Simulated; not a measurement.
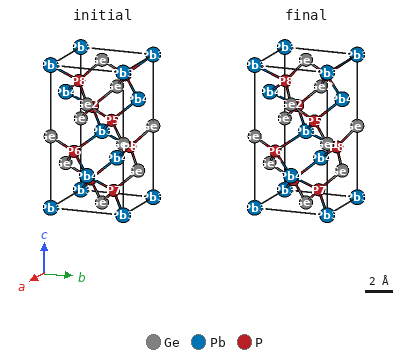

The structure of solid GeP2Pb (a generated structure, set up in I-42d) before (left) and after (right) a relaxation, at one scale.

A ball-and-stick model of the conventional cell (2 times the calculation's cell), seen slightly off an axis. Lengths and directions refer to the drawn axes.

The start is a swapped structure.

Method: DFT, PAW plane waves, r2SCAN.

Input file:
```yaml
crystal:
  lattice:
    - [0.0, 5.967935, 0.0]
    - [5.967935, 0.0, 0.0]
    - [2.983968, 2.983968, -5.59819]
  atoms:
    - { symbol: Ge, position: [0.5, 0.5, 0.0] }
    - { symbol: Ge, position: [0.25, 0.75, 0.5] }
    - { symbol: Pb, position: [0.0, 0.0, 0.0] }
    - { symbol: Pb, position: [0.75, 0.25, 0.5] }
    - { symbol: P, position: [0.375, 0.4089, 0.75] }
    - { symbol: P, position: [0.5911, 0.125, 0.25] }
    - { symbol: P, position: [0.875, 0.8411, 0.75] }
    - { symbol: P, position: [0.1589, 0.625, 0.25] }
  symmetry: { tolerance: 0.0003 }
kpoints:
  mp_grid: { grid: [6, 6, 6], shift: [0, 0, 0] }
magnetization:
  spin_polarized: false
scf:
  occupations: { method: gaussian, width: 0.0367 }
  lower_state_search: "off"
hamiltonian:
  pseudopotentials: { kind: paw }
  xc: r2scan
basis:
  ecutwfc: 500
  fft_grid_basis: typed
relax:
  max_steps: 40
  f_tol: 0.03
output:
  forces: true
  stress: true
  eigenvalues: true
  bader: true
  populations: true
  elf: true
  write_potential: true
  volumetric_format: npy
  dos:
    e_range: [-12, 8]
    de: 0.05
    projected: { site_lists: { Ge: [Ge], P: [P], Pb: [Pb] } }
checkpoint:
  read: saved_state
```

Launched with:
```bash
dft run input.yaml --threads 2 --pin off --max-ram 3584MiB --backend cpu --events-out ev --progress --plain --runs-dir out
```

**Describe what moved and what it gained.**

The largest moves, 0.23 Å, are those of P5, P6, P7 and P8. P6 goes along −b. Pb and Ge stay in place. The cell stays as it was. Among the contacts that change: Pb3–P5 2.656 → 2.805 Å, Ge1–P5 2.418 → 2.306 Å. Bond angles that change, for instance: Ge1–P5–Ge2 115.5° → 125.0°, Pb3–P5–Pb4 100.7° → 93.6°, P5–Ge1–P7 109.3° → 105.3°. The space group stays I-42d (No. 122). After 3 geometry steps the energy has fallen by 0.842 eV per cell of the calculation. The largest force component goes from 1.6 to 0.0012 eV/Å.

Time and hardware: the run behind this (8 atoms in its input) took 4.5 min on 2 threads (processor not recorded). The program was a development build.
